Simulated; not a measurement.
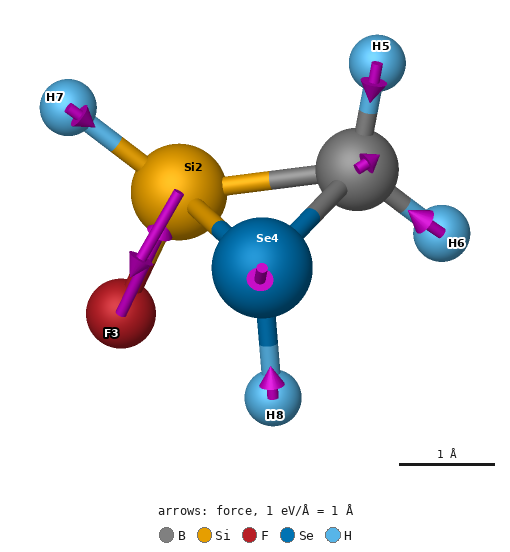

Starting geometry of BSiH4SeF with the computed forces as purple arrows. Style: ball-and-stick. Shown at a tilt.

The start comes from PBE-D4/def2-SVP.

Level of theory: RKS PBE0-D4/def2-TZVP. Set-up: force threshold 0.005 eV/Å; at most 150 steps.

**What follows when this structure is relaxed?**

It isn't relaxed: the largest force vector, on the F atom, is 1.33 eV/Å. The final displacements follow the starting forces only in part (cosine between the two patterns 0.62). Over 10 accepted moves (11 points after the start) the energy falls by 1.39 kcal/mol. The largest force component goes from 0.98 to 0.0016 eV/Å. The line search rejected the trial step at point 7 of the run, counted from 0. The atom that moves furthest after the best rigid fit is the F atom (0.043 Å). By element the largest moves are F 0.043 Å, Si 0.037 Å, Se 0.037 Å, H 0.036 Å, B 0.033 Å. Near-neighbour distances that change, for instance: Se–Si 2.453 → 2.399 Å, F–Si 1.642 → 1.597 Å, B–Se 2.218 → 2.248 Å, B–H 1.220 → 1.198 Å. Bond angles that change, for instance: Se–B–H 111.6° → 109.3°, Si–B–Se 71.9° → 69.6°, B–Si–Se 59.2° → 61.5°.

A run of the PBE0-D4/def2-TZVP relaxation behind this (8 atoms in its input) took 40 s of wall time on 4 threads of Arm Neoverse V1. The command was `dft run in.yaml --threads 4 --pin off --events-out ev --progress --plain --max-ram 10444MiB`. The host was shared with other jobs. The program was a development build.
